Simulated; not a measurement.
# A ladder of settings on liquid 96GeO2-4CaO (mol %) at 2500 K (71 atoms), part 2 of 4

One fixed geometry of liquid 96GeO2-4CaO (mol %) at 2500 K (71 atoms) is solved on a ladder of settings. A setting counts as converged where the r.m.s. difference of forces stays under 1 % of the r.m.s. force.

Kohn-Sham DFT, PBE, PAW (set soft_2), plane waves.

The cell: 23 Ge, 1 Ca and 47 O. The network of bonds at the start is that of the classical potential that made the cell. Sampling is at Γ alone, for a cell whose shortest periodic width is 10 Å.

So far. Step 3 (Own harder PAW set (930 eV)): Forces differ from the reference by 19 meV/Å r.m.s., 0.69 % of their size; the pressure by -0.15 GPa.

**4. Spin polarised**

Spin is switched on, but no starting moments are typed.

This step: Kohn-Sham DFT, PBE, PAW (set soft_2), plane waves.

Contents of input.yaml:

```yaml
crystal:
  lattice:
    - [10.367, 0.0, 0.0]
    - [0.0, 10.367, 0.0]
    - [0.0, 0.0, 10.367]
  atoms:
    [... the 71 atom lines of step 2 ...]
kpoints:
  mp_grid: { grid: [1, 1, 1] }
hamiltonian:
  xc: pbe
scf:
  occupations: { method: fermi_dirac, width: 0.025 }
  lower_state_search: "off"
output:
  forces: true
  stress: true
  populations: true
  dos:
    method: { smearing: { sigma: 0.15 } }
    de: 0.1
    projected: { site_lists: { Ca: [Ca], Ge: [Ge], O: [O] } }
  eigenvalues: true
magnetization:
  spin_polarized: true
```

Launch:

```
dft run input.yaml --threads 4 --pin off --max-ram 8192MiB --backend cpu --events-out ev --progress --plain --runs-dir out
```

Numbers of over 12 decimals in the logs are rounded to 6 here.

The program printed:

```text
[...]
Crystal: 71 atoms, lattice volume = 1114.190 Å³
Basis set: ecut = 420 eV, 21879 PW (Γ), exchange–correlation on 144×144×144 points (8 copies of the dense FFT grid, shifted against one another)
Bands: 378, of which v1, the nominal top of the filled ones, is band 307 counted from 1 (306 counted from 0)
Symmetry: 1 space group operations
[...]
k-points: 1
[...]
SCF iter   1: F=—  HF=-127261.101309 eV  |F-HF|=—  |Δ(HF+E_count)|=         —  Δρ=4.67e-2 (↑4.67e-2 ↓4.67e-2)  dr2=7.69e1  dr2_m=0.00e0  M=0.000 μB ∫|m|=0.000 μB  β_m=0.30  ethr=3.10e-3  ⟨swp⟩=7.0  Hψ=1614  notcnv=0  defer=31
[...]
spin=Collinear: Resta preconditioning applied to the charge; magnetization (m = ρ↑ − ρ↓) channel mixes plain (no charge-response kernel on spin).
SCF iter   2: F=—  HF=-127244.308418 eV  |F-HF|=—  |Δ(HF+E_count)|=    1.68e1  Δρ=2.71e-2 (↑2.71e-2 ↓2.71e-2)  dr2=2.34e1  dr2_m=0.00e0  M=0.000 μB ∫|m|=0.000 μB  β_m=0.45  ethr=3.10e-3  ⟨swp⟩=3.0  Hψ=578  notcnv=0  defer=64
SCF iter   3: F=—  HF=-127238.450492 eV  |F-HF|=—  |Δ(HF+E_count)|=    5.86e0  Δρ=9.43e-3 (↑9.43e-3 ↓9.43e-3)  dr2=2.53e0  dr2_m=0.00e0  M=0.000 μB ∫|m|=0.000 μB  β_m=0.59  ethr=3.10e-3  ⟨swp⟩=4.0  Hψ=1071  notcnv=0  defer=65
[...]
SCF iter  20: F=—  HF=-127238.186842 eV  |F-HF|=—  |Δ(HF+E_count)|=   4.00e-7  Δρ=1.85e-6 (↑1.85e-6 ↓1.85e-6)  dr2=1.63e-7  dr2_m=0.00e0  M=0.000 μB ∫|m|=0.000 μB  β_m=0.57  ethr=8.51e-11  ⟨swp⟩=2.0  Hψ=612  notcnv=0  defer=65
SCF iter  21: F=-127238.186842 eV  HF=-127238.186842 eV  |F-HF|=8.12e-9  |Δ(HF+E_count)|=   6.38e-8  Δρ=6.72e-7 (↑6.72e-7 ↓6.72e-7)  dr2=2.13e-8  dr2_m=0.00e0  M=0.000 μB ∫|m|=0.000 μB  ethr=1.63e-11  ⟨swp⟩=10.0  Hψ=1716  notcnv=0
SCF 1 converged in 21 iterations: F = -127238.186842 eV  dr2 = 2.13e-8
[...]
SCF converged after 21 iterations
Magnetization: 0.0000 μB (307.0000 up, 307.0000 down)
Absolute magnetization: 0.0000 μB (∫|ρ↑−ρ↓|)
[...]
Per-site moments (μB) at R_I (Å): [(0.0, 0.652572), (0.0, 0.702754), (0.0, 0.625965), (0.0, 0.701154), (0.0, 0.704448), (0.0, 0.660786), (0.0, 0.658390), (0.0, 0.665829), [...]
Free energy (F): -127238.186842 eV
[...]
Internal energy: -127238.186400 eV  (E = F + TS)
E sigma→0 (E₀):  -127238.186621 eV
Entropy (-TS):   -0.000442 eV (-0.006 meV/atom)
Fermi energy:    4.259433 eV
[...]
Σ components = -127238.186842   (vs F -127238.186842, Δ=0.00e0)
--- Forces (eV/Å), atoms counted from 1 ---
  atom   1  Ge     0.97911412    -2.79423146     5.68225016
  atom   2  Ge     0.74873748    -3.94007633    -0.07690945
  atom   3  Ge     2.13757703    -3.79198238    -7.83086865
  atom   4  Ge     1.73170917    -0.34264677     2.64369424
[...]
atom  71  O      2.72236518    -3.37369304    -0.10262181
  max |Σ_I F_I| component: 3.10e-5 eV/Å
--- Stress (GPa, compression-positive) ---
        3.895281      -1.380559      -1.610610
       -1.380559       8.134642       2.377563
       -1.610610       2.377563       7.799641
  P = ⅓ Tr σ = 6.6099 GPa (66.099 kbar)
--- Band table (eV) ---
[...]
--- Löwdin populations: 71 sites ---
  site symbol       q [e]    m [muB]
     0     Ge     12.3769     0.0000
     1     Ge     12.4833     0.0000
     2     Ge     12.3834     0.0000
[...]
70      O      6.7468     0.0000
  spilling = 0.005419 (of n_electrons = 614.000000)
```

Elapsed: 16 s, on 4 threads of Intel Xeon 6975P-C (Granite Rapids), shared host; peak memory 2.3 GiB; 60 s of CPU time.

The program notes that spin was on with no starting moments.

Keys that differ from the reference: magnetization.spin_polarized = true and scf.lower_state_search = "off".

Forces differ from the reference by 0.015 meV/Å r.m.s., 6.0e-4 % of their size. The run ended on the unpolarised solution; from a start without moments that doesn't show that none is preferred.

The run gave:

| Item | Value |
| --- | --- |
| free energy | -127238.1868 eV |
| free energy per atom | -1792.0871 eV/atom |
| SCF cycles | 21 |
| pressure | 6.61 GPa |
| r.m.s. force component | 2.735 eV/Å |
| longest force | 10.55 eV/Å |
| Fermi energy | 4.259 eV |
| gap (highest filled to lowest empty level) | 0.3784 eV |
| spilling of the projection | 0.005419 |

Length of the force by element and coordination:

```csv
element,coordination,atoms,mean length of the force (eV/Å),spread,least,most
Ca,all,1,0.782,0,0.782,0.782
Ge,all,23,5.31,2.06,2.92,8.96
Ge,3,1,6.41,0,6.41,6.41
Ge,4,18,5.27,2.10,2.97,8.96
Ge,5,4,5.23,2.03,2.92,8.38
O,all,47,3.62,2.21,0.533,10.6
O,2,40,3.38,2.07,0.533,10.6
O,3,7,4.98,2.51,1.15,7.75
```

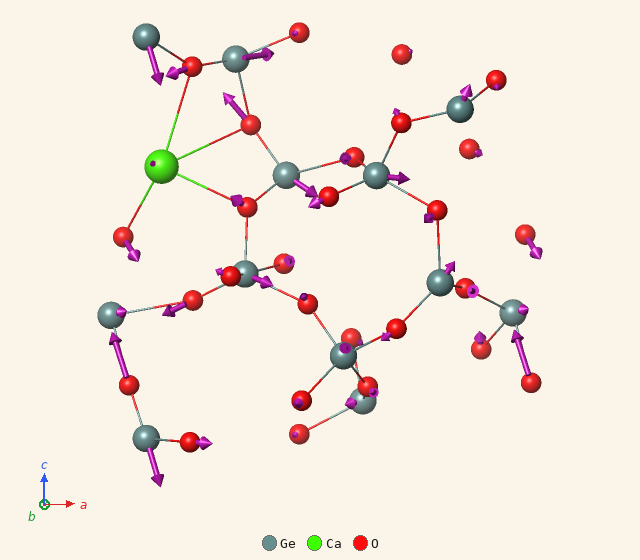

Forces as arrows; the longest in the cell is 10.6 eV/Å. Drawn is a slice 5 Å thick, seen along the normal of the ac plane. Bonds to atoms that aren't drawn are left out.

Löwdin charges by element and coordination (they lack the spilled electrons, 0.047 e an atom on average):

```csv
element,coordination,atoms,mean charge (e),spread,least,most
Ca,all,1,1.81,0,1.81,1.81
Ge,all,23,1.58,0.0511,1.49,1.70
Ge,3,1,1.62,0,1.62,1.62
Ge,4,18,1.59,0.0455,1.52,1.70
Ge,5,4,1.52,0.0305,1.49,1.56
O,all,47,-0.742,0.0334,-0.812,-0.679
O,2,40,-0.737,0.0282,-0.812,-0.685
O,3,7,-0.773,0.0428,-0.808,-0.679
```

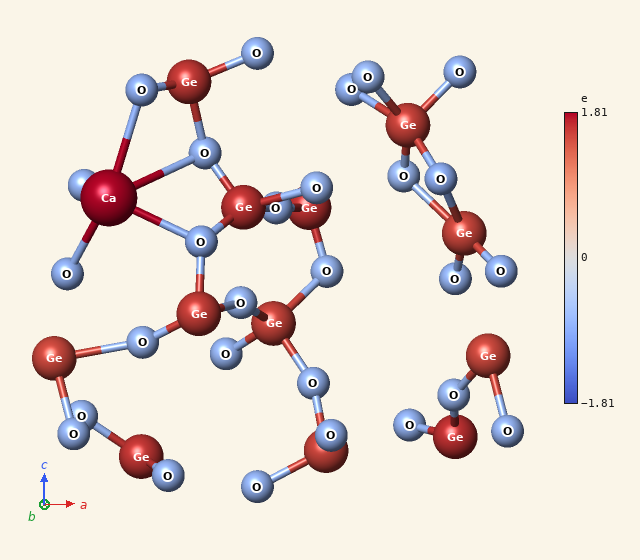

Atoms coloured by Löwdin charge. Drawn is a slice 5 Å thick, seen along the normal of the ac plane. Bonds to atoms that aren't drawn are left out.

Density of states as counts of states in windows of 1 eV (from the Fermi level), total and the larger projections:

```csv
from (eV),to (eV),total up,total down,O p,Ge p,Ge s
-10,-9,4.9,4.9,5.8,0.7,2.6
-9,-8,6.8,6.8,8.5,1.5,2.5
-8,-7,5.9,5.9,7.8,1.8,1.4
-7,-6,9.8,9.8,14.3,4.0,0.6
-6,-5,13.7,13.7,20.5,5.1,0.6
-5,-4,17.0,17.0,27.9,3.8,0.4
-4,-3,20.7,20.7,36.8,2.4,0.4
-3,-2,27.1,27.1,50.8,1.6,0.3
-2,-1,23.7,23.7,45.2,0.9,0.2
-1,0,5.4,5.4,10.3,0.2,0.1
0,1,1.2,1.2,0.8,0.1,1.1
1,2,2.5,2.5,1.7,0.5,2.1
2,3,5.1,5.1,2.9,1.9,3.9
3,4,6.2,6.2,2.3,2.6,2.8
4,5,9.3,9.3,3.3,5.3,3.4
```

Between -26 and -10 eV lie 320 more states.

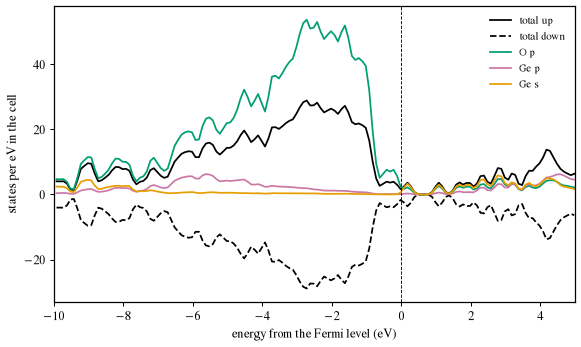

Total and projected density of states, with the broadening of the input. Down spins are drawn downwards.

The levels nearest the highest filled one (over half full), pooled over k-points and spins:

```csv
level less the highest filled one (eV),occupation
-0.580,1
-0.580,1
-0.258,1
-0.258,1
0,0.999
0,0.999
0.378,0.001
0.378,0.001
1.28,0
1.28,0
1.84,0
1.84,0
```

**5. Functional r2SCAN (500 eV)**

The meta-GGA r2SCAN uses the kinetic energy density as well as the density and its gradient. Besides, the cutoff goes from 420 to 500 eV.

This step: Kohn-Sham DFT, r2SCAN, PAW (set soft_2), plane waves.

input.yaml, the sections that differ from step 4:

```yaml
hamiltonian:
  xc: r2scan
scf:
  occupations: { method: fermi_dirac, width: 0.025 }
output:
  forces: true
  stress: true
  populations: true
  dos:
    method: { smearing: { sigma: 0.1 } }
    de: 0.1
    projected: { site_lists: { Ca: [Ca], Ge: [Ge], O: [O] } }
  eigenvalues: true
# crystal, kpoints: as in step 4
# magnetization: removed
```

The program printed:

```text
[...]
Crystal: 71 atoms, lattice volume = 1114.190 Å³
Basis set: ecut = 500 eV, 28353 PW (Γ), exchange–correlation on 320×320×320 points (64 copies of the dense FFT grid, shifted against one another)
Bands: 378, of which v1, the nominal top of the filled ones, is band 307 counted from 1 (306 counted from 0)
Symmetry: 1 space group operations
[...]
k-points: 1
[...]
SCF iter   1: F=—  HF=-127482.592392 eV  |F-HF|=—  |Δ(HF+E_count)|=         —  Δρ=1.04e-2  dr2=9.90e-1  dr2_τ=4.00e0  ethr=1.77e-3  ⟨swp⟩=7.0  Hψ=1611  notcnv=0  defer=29
[...]
SCF iter   9: F=—  HF=-127483.466509 eV  |F-HF|=—  |Δ(HF+E_count)|=   1.58e-6  Δρ=6.89e-6  dr2=5.12e-7  dr2_τ=5.53e-8  ethr=5.24e-10  ⟨swp⟩=2.0  Hψ=503  notcnv=0  defer=65
SCF iter  10: F=-127483.466510 eV  HF=-127483.466510 eV  |F-HF|=4.50e-8  |Δ(HF+E_count)|=   4.24e-7  Δρ=3.00e-6  dr2=9.64e-8  dr2_τ=1.18e-8  ethr=1.63e-11  ⟨swp⟩=12.0  Hψ=1845  notcnv=0
SCF 1 converged in 10 iterations: F = -127483.466510 eV  dr2 = 9.64e-8
[...]
SCF converged after 10 iterations
Free energy (F): -127483.466510 eV
[...]
Internal energy: -127483.466510 eV  (E = F + TS)
E sigma→0 (E₀):  -127483.466510 eV
Entropy (-TS):   -0.000000 eV (-0.000 meV/atom)
Fermi energy:    4.096795 eV
[...]
Σ components = -127483.466510   (vs F -127483.466510, Δ=0.00e0)
--- Forces (eV/Å), atoms counted from 1 ---
  atom   1  Ge     0.80138262    -2.96456863     5.45353353
  atom   2  Ge     0.60446239    -4.14831225    -0.36823266
  atom   3  Ge     2.12818326    -3.82112119    -7.80237810
  atom   4  Ge     1.89499326    -0.56009000     2.55297859
[...]
atom  71  O      2.81247731    -3.32055916     0.22571469
  max |Σ_I F_I| component: 9.71e-5 eV/Å
--- Stress (GPa, compression-positive) ---
       -1.519505      -1.323696      -1.670928
       -1.323697       2.379114       2.113098
       -1.670928       2.113092       2.035648
  P = ⅓ Tr σ = 0.9651 GPa (9.651 kbar)
--- Band table (eV) ---
[...]
--- Löwdin populations: 71 sites ---
  site symbol       q [e]
     0     Ge     12.3002
     1     Ge     12.4092
     2     Ge     12.3079
[...]
70      O      6.7821
  spilling = 0.005537 (of n_electrons = 614.000000)
```

Run time: 20 s. Hardware: 4 threads; peak memory 3.2 GiB; 74 s of CPU time.

Forces differ from the reference by 204 meV/Å r.m.s., 7.4 % of their size; the pressure by -5.6 GPa and the gap by +0.45 eV.

**6. Dispersion D4**

Semilocal functionals miss long-range dispersion, so a term for it is added. Such a term doesn't depend on the density, so the levels stay.

This step: Kohn-Sham DFT, PBE+D4, PAW (set soft_2), plane waves.

Changes to input.yaml since step 5:

```diff
@@ -10,3 +10,4 @@
 hamiltonian:
-  xc: r2scan
+  xc: pbe
+  dispersion: d4
 scf:
```

The program printed:

```text
[...]
Crystal: 71 atoms, lattice volume = 1114.190 Å³
Basis set: ecut = 420 eV, 21879 PW (Γ), exchange–correlation on 144×144×144 points (8 copies of the dense FFT grid, shifted against one another)
Bands: 378, of which v1, the nominal top of the filled ones, is band 307 counted from 1 (306 counted from 0)
Symmetry: 1 space group operations
[...]
k-points: 1
[...]
SCF iter   1: F=—  HF=-127249.756709 eV  |F-HF|=—  |Δ(HF+E_count)|=         —  Δρ=4.65e-3  dr2=2.33e-1  ethr=1.77e-3  ⟨swp⟩=7.0  Hψ=1618  notcnv=0  defer=10
[...]
SCF iter  10: F=—  HF=-127249.716073 eV  |F-HF|=—  |Δ(HF+E_count)|=   3.38e-7  Δρ=3.08e-6  dr2=1.03e-7  ethr=1.63e-11  ⟨swp⟩=15.0  Hψ=1746  notcnv=0
SCF iter  11: F=-127249.716073 eV  HF=-127249.716073 eV  |F-HF|=1.75e-9  |Δ(HF+E_count)|=   5.97e-8  Δρ=1.77e-6  dr2=3.44e-8  ethr=1.63e-11  ⟨swp⟩=5.0  Hψ=1157  notcnv=0
WARN: dispersion: an atom stands within reach of a switch of its C6 between two reference coordination numbers of its element: through that C6 alone, e_disp changes by 0.025 eV or more while the distances to its neighbours run over a stretch of 0.05 Å that contains this geometry (sites counted from 0 in the run's list of atoms or, [...]
SCF 1 converged in 11 iterations: F = -127249.716073 eV  dr2 = 3.44e-8
[...]
SCF converged after 11 iterations
Free energy (F): -127249.716073 eV
[...]
Internal energy: -127249.715631 eV  (E = F + TS)
E sigma→0 (E₀):  -127249.715852 eV
Entropy (-TS):   -0.000442 eV (-0.006 meV/atom)
Fermi energy:    4.259412 eV
[...]
Σ components = -127249.716073   (vs F -127249.716073, Δ=0.00e0)
--- Forces (eV/Å), atoms counted from 1 ---
  atom   1  Ge     0.97002273    -2.73511637     5.72396730
  atom   2  Ge     0.70578288    -3.98880100    -0.18011155
  atom   3  Ge     2.09576601    -3.83731476    -7.70460332
  atom   4  Ge     1.79574409    -0.37081136     2.66433713
[...]
atom  71  O      2.71831743    -3.37523820    -0.09551596
  max |Σ_I F_I| component: 3.51e-5 eV/Å
--- Stress (GPa, compression-positive) ---
        2.399124      -1.384194      -1.542752
       -1.384194       6.624067       2.371856
       -1.542752       2.371856       6.357972
  P = ⅓ Tr σ = 5.1271 GPa (51.271 kbar)
--- Band table (eV) ---
[...]
--- Löwdin populations: 71 sites ---
  site symbol       q [e]
     0     Ge     12.3769
     1     Ge     12.4833
     2     Ge     12.3834
[...]
70      O      6.7468
  spilling = 0.005419 (of n_electrons = 614.000000)
```

Run time: 8.5 s. Hardware: 4 threads; peak memory 1.5 GiB; 31 s of CPU time.

The program notes that the dispersion model switches parameters near this geometry.

Forces differ from the reference by 31 meV/Å r.m.s., 1.2 % of their size; the pressure by -1.5 GPa. The program warns that the dispersion model switches parameters near this geometry, so part of the change in forces and pressure may be an artefact.

**7. Functional RPBE**

This functional strengthens the gradient correction of exchange, which tends to weaken binding against PBE.

This step: Kohn-Sham DFT, RPBE, PAW (set soft_2), plane waves.

input.yaml, the sections that differ from step 6:

```yaml
hamiltonian:
  xc: rpbe
output:
  forces: true
  stress: true
  populations: intrinsic
  dos:
    method: { smearing: { sigma: 0.08 } }
    de: 0.1
    projected: { site_lists: { Ca: [Ca], Ge: [Ge], O: [O] } }
  eigenvalues: true
# crystal, kpoints, scf: as in step 6
```

The program printed:

```text
[...]
Crystal: 71 atoms, lattice volume = 1114.190 Å³
Basis set: ecut = 420 eV, 21879 PW (Γ), exchange–correlation on 144×144×144 points (8 copies of the dense FFT grid, shifted against one another)
Bands: 378, of which v1, the nominal top of the filled ones, is band 307 counted from 1 (306 counted from 0)
Symmetry: 1 space group operations
[...]
k-points: 1
[...]
SCF iter   1: F=—  HF=-127458.151086 eV  |F-HF|=—  |Δ(HF+E_count)|=         —  Δρ=6.21e-3  dr2=4.19e-1  ethr=1.77e-3  ⟨swp⟩=7.0  Hψ=1617  notcnv=0  defer=13
[...]
SCF iter  10: F=—  HF=-127458.068218 eV  |F-HF|=—  |Δ(HF+E_count)|=   3.20e-7  Δρ=3.38e-6  dr2=1.11e-7  ethr=1.63e-11  ⟨swp⟩=13.0  Hψ=1719  notcnv=0
SCF iter  11: F=-127458.068218 eV  HF=-127458.068218 eV  |F-HF|=7.84e-9  |Δ(HF+E_count)|=   7.20e-8  Δρ=1.49e-6  dr2=2.35e-8  ethr=1.63e-11  ⟨swp⟩=4.0  Hψ=977  notcnv=0
SCF 1 converged in 11 iterations: F = -127458.068218 eV  dr2 = 2.35e-8
[...]
SCF converged after 11 iterations
Free energy (F): -127458.068218 eV
[...]
Internal energy: -127458.068069 eV  (E = F + TS)
E sigma→0 (E₀):  -127458.068143 eV
Entropy (-TS):   -0.000148 eV (-0.002 meV/atom)
Fermi energy:    4.466422 eV
[...]
Σ components = -127458.068218   (vs F -127458.068218, Δ=0.00e0)
--- Forces (eV/Å), atoms counted from 1 ---
  atom   1  Ge     1.04306844    -2.81521135     5.79675111
  atom   2  Ge     0.77803849    -3.98107082     0.00909883
  atom   3  Ge     2.14099056    -3.85404950    -7.94892514
  atom   4  Ge     1.70652227    -0.30287730     2.71220522
[...]
atom  71  O      2.78488916    -3.46157856    -0.22754884
  max |Σ_I F_I| component: 3.78e-5 eV/Å
--- Stress (GPa, compression-positive) ---
        6.659750      -1.429713      -1.610608
       -1.429713      11.023198       2.480026
       -1.610608       2.480026      10.698021
  P = ⅓ Tr σ = 9.4603 GPa (94.603 kbar)
--- Band table (eV) ---
[...]
--- intrinsic populations: 71 sites ---
  site symbol       q [e]
     0     Ge     12.3751
     1     Ge     12.4816
     2     Ge     12.3827
[...]
70      O      6.8155
  spilling = 0.000000 (of n_electrons = 614.000000)
```

Wall time 8 s (4 threads); peak memory 1.6 GiB.

Forces differ from the reference by 85 meV/Å r.m.s., 3.1 % of their size; the pressure by +2.9 GPa and the gap by +0.061 eV.

**8. Cutoff 300 eV**

A lower cutoff means fewer plane waves; the question is what that does to the forces. It goes from 420 to 300 eV.

This step: Kohn-Sham DFT, PBE, PAW (set soft_2), plane waves.

input.yaml, the sections that differ from step 7:

```yaml
hamiltonian:
  xc: pbe
output:
  forces: true
  stress: true
  populations: true
  dos:
    method: { smearing: { sigma: 0.1 } }
    de: 0.1
    projected: { site_lists: { Ca: [Ca], Ge: [Ge], O: [O] } }
  eigenvalues: true
basis:
  ecutwfc: "300 eV"
# crystal, kpoints, scf: as in step 7
```

The program printed:

```text
Warning: basis.ecutwfc = 300 eV is below the records' recommended 420 eV, and the density's cutoff is lower with it unless basis.ecutrho_ratio is high enough to keep the records' density cutoff: compare with a run at a higher cutoff
[...]
Crystal: 71 atoms, lattice volume = 1114.190 Å³
Basis set: ecut = 300 eV, 13205 PW (Γ), exchange–correlation on 120×120×120 points (8 copies of the dense FFT grid, shifted against one another)
Bands: 378, of which v1, the nominal top of the filled ones, is band 307 counted from 1 (306 counted from 0)
Symmetry: 1 space group operations
[...]
k-points: 1
[...]
SCF iter   1: F=—  HF=-127214.190968 eV  |F-HF|=—  |Δ(HF+E_count)|=         —  Δρ=1.72e-2  dr2=9.83e-1  ethr=1.77e-3  ⟨swp⟩=7.0  Hψ=1601  notcnv=0  defer=5
[...]
SCF iter  10: F=-127214.057376 eV  HF=-127214.057376 eV  |F-HF|=1.62e-8  |Δ(HF+E_count)|=   9.23e-8  Δρ=2.13e-6  dr2=4.84e-8  ethr=1.63e-11  ⟨swp⟩=9.0  Hψ=1848  notcnv=0
SCF 1 converged in 10 iterations: F = -127214.057376 eV  dr2 = 4.84e-8
[...]
SCF converged after 10 iterations
Free energy (F): -127214.057376 eV
[...]
Internal energy: -127214.056665 eV  (E = F + TS)
E sigma→0 (E₀):  -127214.057021 eV
Entropy (-TS):   -0.000711 eV (-0.010 meV/atom)
Fermi energy:    4.240563 eV
[...]
--- Forces (eV/Å), atoms counted from 1 ---
  atom   1  Ge     1.08486608    -2.72535999     5.57189454
  atom   2  Ge     0.85636152    -3.99437407     0.10045369
  atom   3  Ge     2.09835969    -3.56796494    -7.63870388
  atom   4  Ge     1.68404563    -0.28594744     2.80755465
  atom   5  Ge     0.49270654     2.80127783     1.07545438
  atom   6  Ge     5.17198325    -5.32223457    -2.84105987
  atom   7  Ge     6.75002584     5.58025758     0.39692831
  atom   8  Ge     4.87215695    -3.20876824    -3.06559645
  atom   9  Ge    -7.04086637    -2.42025129    -4.61041348
  atom  10  Ge    -1.31016893     2.88955677     0.68887342
  atom  11  Ge     3.89013693     2.03683482     1.53613803
  atom  12  Ge    -5.04856966     1.24739995     0.39644982
  atom  13  Ge    -2.36572432    -2.09833284    -0.21850791
  atom  14  Ge     1.30781132    -1.56850211     3.54818820
[...]
atom  70  O     -0.76066483     0.70210365     0.61986883
  atom  71  O      2.80928828    -3.50712409    -0.12001464
  max |Σ_I F_I| component: 1.84e-4 eV/Å
--- Stress (GPa, compression-positive) ---
        4.336088      -1.401943      -1.530766
       -1.401943       8.867951       2.377326
       -1.530766       2.377325       8.474949
  P = ⅓ Tr σ = 7.2263 GPa (72.263 kbar)
--- Band table (eV) ---
[...]
--- Löwdin populations: 71 sites ---
  site symbol       q [e]
     0     Ge     12.3653
     1     Ge     12.4720
     2     Ge     12.3707
[...]
70      O      6.7575
  spilling = 0.005073 (of n_electrons = 614.000000)
```

Wall time 5.2 s (4 threads); peak memory 1.1 GiB; 18 s of CPU time.

The program notes that the cutoff lies under the one recommended for these potentials.

Forces differ from the reference by 86 meV/Å r.m.s., 3.1 % of their size, over a tolerance of 1 %; the energy by +340 meV/atom, the pressure by +0.62 GPa and the gap by -0.027 eV. The setting is coarser than the default on purpose.

(Continued in part 3 of 4.)

[Logs are printed without paths, hosts, clocks, repeated set-up lines and the standing remarks that a program may print on its own settings, such as how far it seeks lower states.]

[Hosts, paths, dates, database ids (printed as entryN), source tags and the programs' standing remarks are cut or masked in the printed files.]
